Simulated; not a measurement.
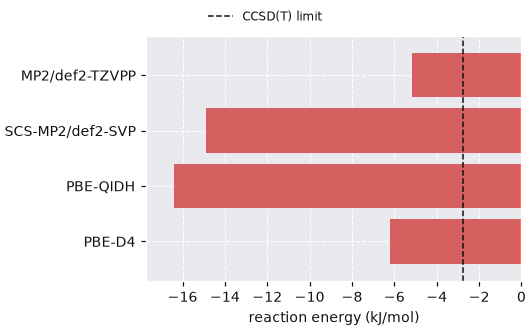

Electronic reaction energy of C₃H₁₀FInSi (CC(F)[SiH2][CH2][InH2]) + H₂ ([H][H]) → CH₇InSi ([SiH3][CH2][InH2]) + C₂H₅F (CCF) (SMILES in brackets) at several levels (functionals in def2-TZVPP unless a basis is named), isolated molecules at PBE0-D4 triple-zeta geometries, minima by their frequencies, no zero-point or thermal terms. The line is frozen-core CCSD(T) at the basis limit (MP2 extrapolated from triple and quadruple zeta, plus CCSD(T) less MP2 in a smaller set). PBE-QIDH holds a correlation term that converges slowly with the basis, so part of the distance to the limit is basis error. No dispersion term is added to PBE-QIDH. The distance of MP2/def2-TZVPP and SCS-MP2/def2-SVP to the limit includes basis error. Core potentials past Kr. The limit lies 7.0 kJ/mol from CCSD(T)/def2-TZVPP, so the line itself is uncertain by a part of that.

**What do zero-point energy and temperature add?**

Zero-point change 17.9 kJ/mol; at 298.15 K and 1 bar the CCSD(T) limit plus thermal terms gives an enthalpy of reaction of 11.2 and a free energy of −10.8 kJ/mol (harmonic PBE0-D4 modes, ideal gas).

**What range do the values span, the line included?**

From −16.4 kJ/mol (PBE-QIDH) to −2.8 kJ/mol (CCSD(T) limit).

Note: outer-core shells are correlated without core-valence functions, which makes the correlated values less sure; spin-orbit coupling is left out, and with In it can shift these values; one conformer of each flexible molecule.
